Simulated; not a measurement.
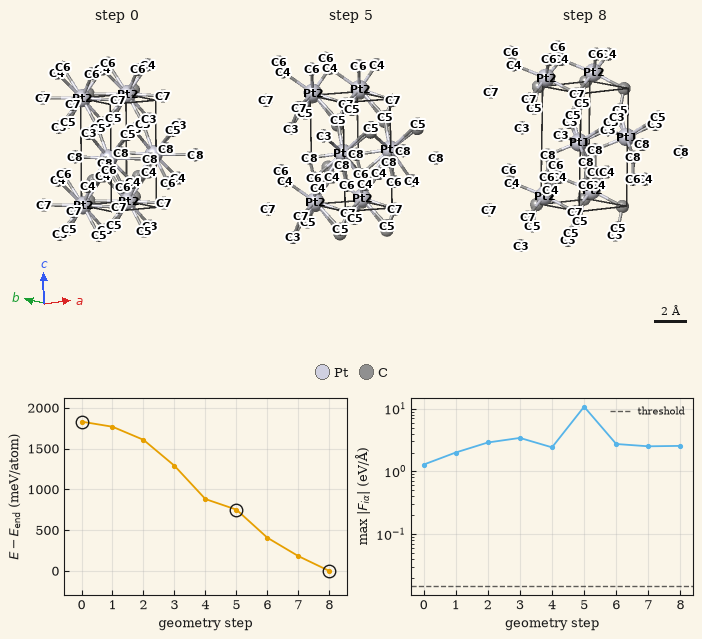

Frames of a relaxation of a crystal of PtC$_{3}$ (built on the Cu3Au (L1_2)_221 type) (coarse preliminary run), marked on the history of the run. Style: ball-and-stick. Shown: the cell of the calculation, reduced to other axes, from a free direction. Lengths and directions refer to the drawn axes.

Level of theory: DFT PBE, scalar-relativistic, plane waves, PAW. (plane-wave cutoff 420 eV; k-point mesh 8 × 8 × 4; occupations gaussian; smearing width 0.1 eV; no spin polarisation; cell and atoms relaxed; force threshold 0.015 eV/Å; at most 120 steps)

Describe the path.

The run was cut off at its time limit before the relaxation converged, so the last structure is only a point on the way. C6 moves most relative to the cell: 0.78 Å roughly along −a. By element the largest moves are C 0.78 Å, Pt 0.70 Å. The drawn cell changes as follows: a 3.400 → 3.260 Å (−4.1 %), b 3.417 → 3.632 Å (+6.3 %), c 6.852 → 7.499 Å (+9.4 %), α 90.2° → 87.7°, β 90.5° → 85.6°, γ 90.7° → 108.9°; the volume changes by +5.0 %. Among the contacts that change: Pt1–C3 3.939 → 2.641 Å, Pt2–C7 2.567 → 3.827 Å, Pt1–C4 2.366 → 3.528 Å, Pt2–C3 2.430 → 3.540 Å. New bonds form: C3–C5 (2.31 → 1.37 Å), C4–C6 (2.28 → 1.35 Å), C5–C7 (2.28 → 1.44 Å), C6–C8 (2.18 → 1.41 Å). Bonds break: Pt1–C4 (2.37 → 3.53 Å), Pt1–C6 (2.21 → 3.07 Å), Pt1–C6 (2.48 → 3.35 Å), Pt2–C3 (2.43 → 3.29 Å). Among the angles between lasting bonds that change: Pt2–C7–Pt2 172.5° → 111.9°, C7–Pt2–C7 172.5° → 111.9°, C4–Pt2–C7 125.9° → 178.2°. The space group stays P1 (No. 1). After 8 geometry steps the energy has fallen by 1831 meV per atom. Largest force component: 1.3 eV/Å at the start, 2.6 eV/Å at the end. The pressure goes from −2.09 to 2.35 GPa. Cost: 6.5 min on 1 thread of Arm Neoverse V1, on a shared host, peak memory 0.53 GiB. From step 0 to 5: C6 moves most (0.83 Å), volume −3.3 %, energy −1079 meV per atom. From step 5 to 8: Pt atoms move most (0.39 Å), volume +8.6 %, energy −752 meV per atom.
